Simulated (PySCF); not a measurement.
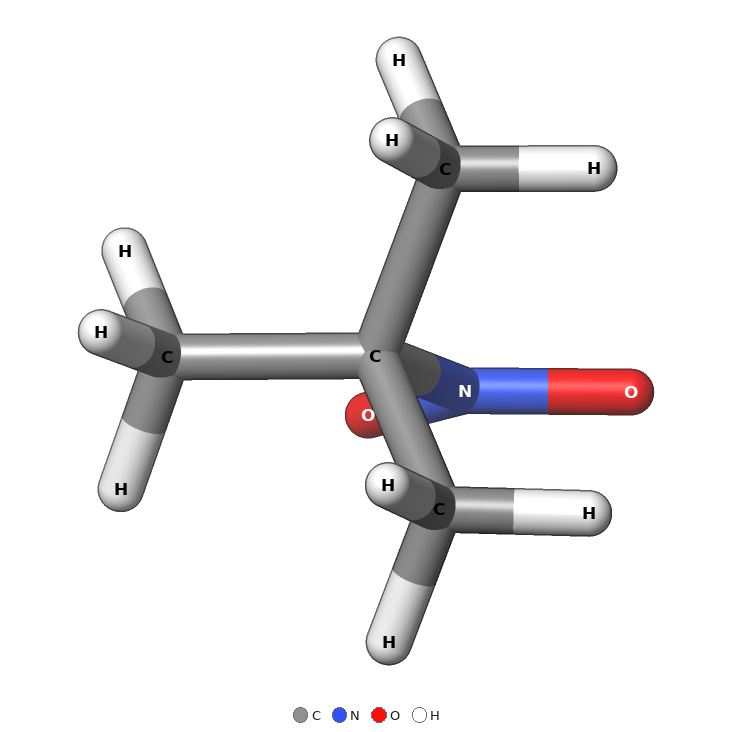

The computed structure is the end point of a GFN2-xTB optimisation. No frequency run is at hand to confirm it as a minimum. Properties computed with B3LYP/def2-SVPD, gas phase (PySCF 2.14.0). Excitations: vertical, linear response.

### What is the lowest vertical singlet excitation?

4.28 eV.

### Estimate the dipole moment.

3.82 D.

### What is the mean static polarisability?

65.4 bohr³.

### What is the brightest of the 8 lowest singlets?

7.13 eV.

The TDDFT B3LYP/def2-SVPD run behind this (16 atoms in its input) took 34 s (wall time) on one thread (processor not recorded).
